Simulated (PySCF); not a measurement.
**C8H7Cl (SMILES CC#CC1=CCC(Cl)=C1): density, localisation and related maps**

Input

```
{"job": {"kind": "nmr", "xc": "PBE0", "basis": "pcSseg-1"}, "charge": 0, "multiplicity": 1}
C     -3.650540    -0.640391    -0.036248
C     -2.234451    -0.373997     0.062298
C     -1.057666    -0.138903     0.150293
C      0.326221     0.103390     0.241347
C      0.939571     1.225271     0.676194
C      2.419287     1.049202     0.606114
C      2.541292    -0.339783     0.065661
Cl     4.067005    -1.064985    -0.218176
C      1.333282    -0.879027    -0.141762
H     -4.176676    -0.177593     0.798641
H     -4.041379    -0.232302    -0.968548
H     -3.831506    -1.715027    -0.018553
H      0.466451     2.123647     1.025851
H      2.893038     1.144183     1.585646
H      2.891316     1.782696    -0.051226
H      1.107155    -1.857437    -0.521461
```

Run with:

```sh
OMP_NUM_THREADS=1 python probes_run.py task.json out
```

Geometry: GFN2-xTB.

All numbers below come from PBE0/pcSseg-1, SCF density, gas phase, non-relativistic (PySCF 2.14.0).

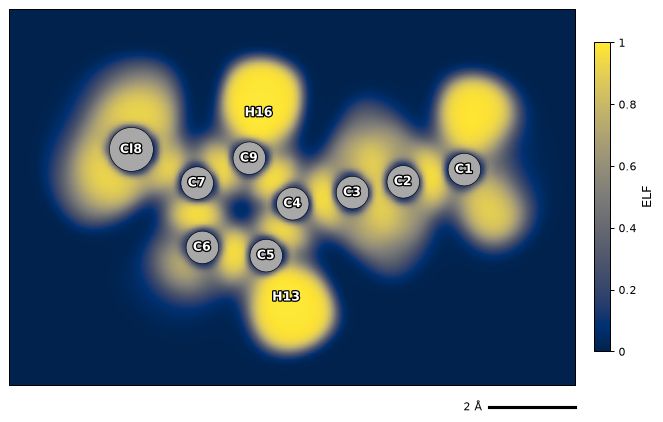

Figure 1. Electron localisation function on the plane of atoms C6, C5 and H13. Grey discs cover the atomic cores.

Read the bonding off the picture.

Answer. The plane passes through C, Cl and H nuclei. C–C (1.20 Å): the ELF peaks at about 0.85 between the atoms (a multiple bond). C–Cl (1.71 Å): the ELF peaks at about 0.90 between the atoms: localised, covalent bonding. C–H (1.07 Å): the ELF climbs to about 1 towards the hydrogen, as it does in any bond to H (a covalent bond by its length). C–C (1.34 Å): the ELF peaks at about 0.95 between the atoms; a multiple bond. The ELF also peaks beside Cl8, away from the bonds: lone-pair regions.

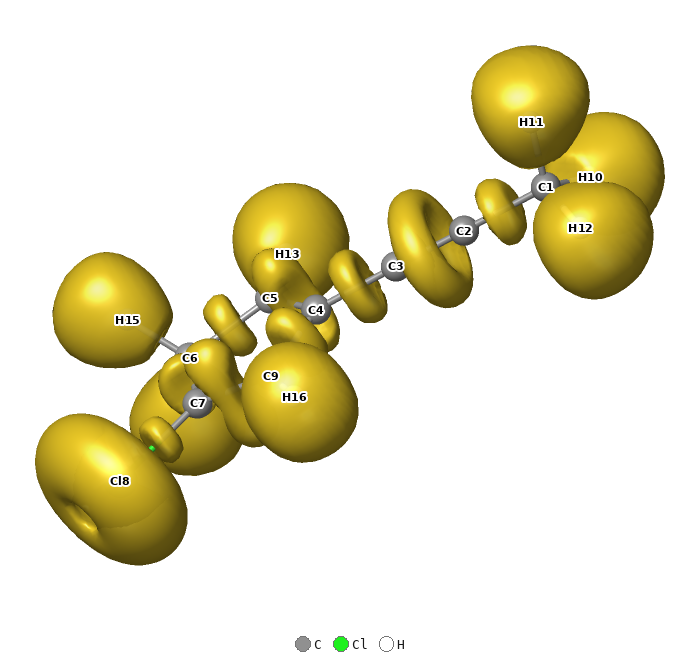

Figure 2. Isosurface of the electron localisation function at 0.8 (yellow), seen at an oblique angle. Core shells and regions of very low density are left out.

Where are the electrons localised?

Answer. At this value the surface marks out eight regions between bonded C–C atoms (shared pairs), one region between bonded C–Cl atoms (shared pairs), seven regions around hydrogen nuclei and one ring or bowl of non-bonding electrons around Cl.

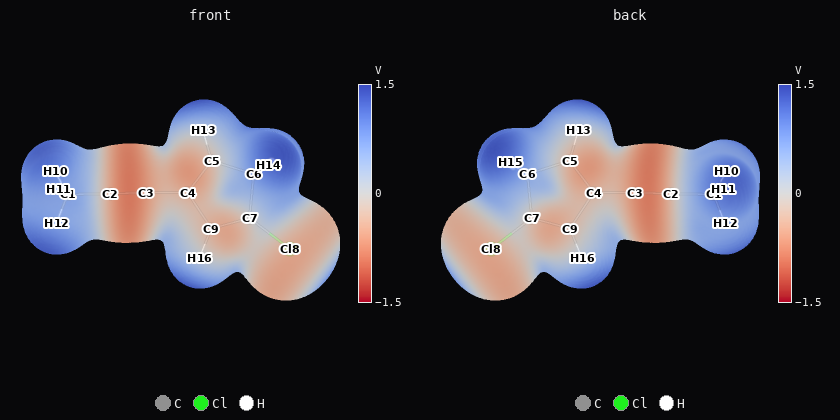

Figure 3. The molecular electrostatic potential painted on the density surface at 0.004 e/bohr³, seen from the front and from behind; red is negative and blue positive.

Which sites attract a positive test charge, and which a negative one?

Answer. A positive charge is drawn to the negative regions and a negative charge to the positive ones. The most negative region (about −0.9 V) lies over C2 and C3, the most positive (about +1.3 V) over the H atoms. Cl8 shows a σ-hole: about +0.8 V at the tip opposite its bond, against about −0.4 V on its flanks.

What dipole moment does the calculation give?

Answer. Its dipole moment is 1.88 D.

The PBE0/pcSseg-1 NMR shielding run behind this (16 atoms in its input) took 38 s on one thread of Intel Xeon Platinum 8488C, with a peak memory of 0.85 GiB. The host was shared, so the time is rough.
